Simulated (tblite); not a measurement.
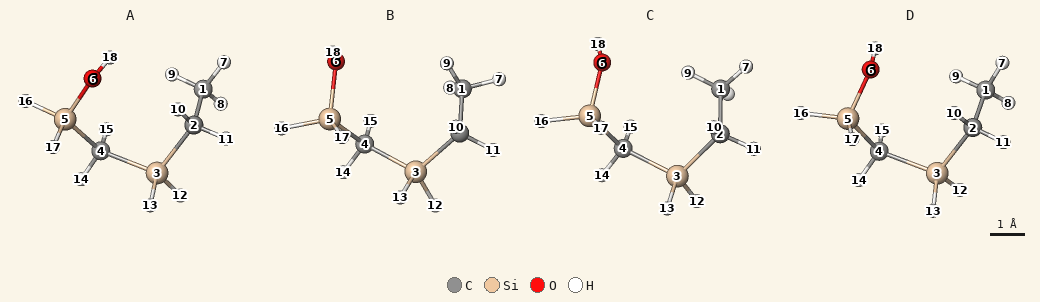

4 geometries from one relaxation of C3H12OSi2, in shuffled order. A ball-and-stick model, seen face on.

The calculation used tblite, GFN2-xTB geometry optimisation, gas phase. 

### Put them in the order of the run, from the start to the converged end.

B, C, D, A. They are steps 0, 65, 137, 229, at +17.1 kcal/mol, +1.28 kcal/mol, +0.55 kcal/mol relative to the last. After 229 geometry steps the energy has fallen by 17.1 kcal/mol. The atom that moves furthest after the best rigid fit is H18 (1.65 Å). By element the largest moves are H 1.65 Å, O 1.03 Å, C 0.33 Å, Si 0.14 Å. Some distances before and after: Si5–O6 1.722 → 1.627 Å, C2–Si3 1.851 → 1.906 Å, Si3–C4 1.848 → 1.901 Å, O6–H18 1.002 → 0.953 Å. Bond angles that change, for instance: Si5–O6–H18 106.4° → 122.1°, O6–Si5–H17 110.9° → 101.4°, H8–C1–H9 114.0° → 107.9°. Among other motions, groups turn about C4–Si5 by about 45°, C1–C2 by about 35°, C2–Si3 by about 35°.

The GFN2-xTB geometry optimisation behind this (18 atoms in its input) took 2.8 s on one thread of Arm Neoverse N1, with a peak memory of 0.18 GiB. The host was shared, so the time is rough.
